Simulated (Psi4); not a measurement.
# CH3FSZn (SMILES C[S][Zn][F]): the HOMO–LUMO gap, rung by rung

The species is CH3FSZn (7 atoms), meant as a singlet with charge 0. SMILES: `C[S][Zn][F]`. The shape was relaxed beforehand at PBE0/def2-TZVP.

Each level gives the HOMO–LUMO gap (eV). The values are calculated.

```json
{"level": "PBE-D4/def2-TZVPP (density fitting)", "kind": "GGA", "program": "Psi4", "value (eV)": "3.84", "CPU time": "35 s"}
{"level": "r2SCAN-D4/def2-TZVPP (density fitting)", "kind": "meta-GGA", "program": "Psi4", "value (eV)": "4.38", "CPU time": "76 s"}
{"level": "B3LYP-D4/def2-TZVPP (density fitting)", "kind": "global hybrid", "program": "Psi4", "value (eV)": "5.37", "CPU time": "34 s"}
{"level": "PBE0-D4/def2-TZVPP (density fitting)", "kind": "global hybrid", "program": "Psi4", "value (eV)": "5.92", "CPU time": "35 s"}
{"level": "wB97M-V/def2-TZVPP (density fitting)", "kind": "range-separated hybrid", "program": "Psi4", "value (eV)": "9.80", "CPU time": "86 s"}
```

The values span 3.84 to 9.80 eV. Orbital gaps aren't excitation energies; they tend to grow with the share of exact exchange. CPU times are rough (shared hosts).

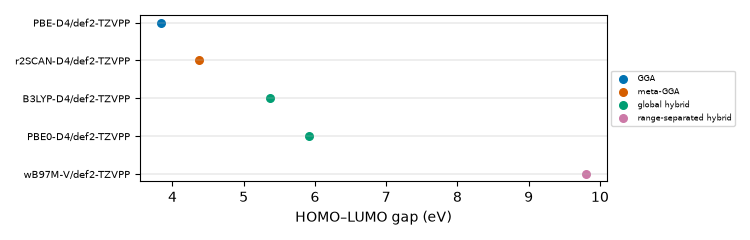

The values of the table, level by level.

Hardware used for the timed runs behind this: 2 threads of Intel Xeon 6975P-C (Granite Rapids). The machines were shared with other jobs.
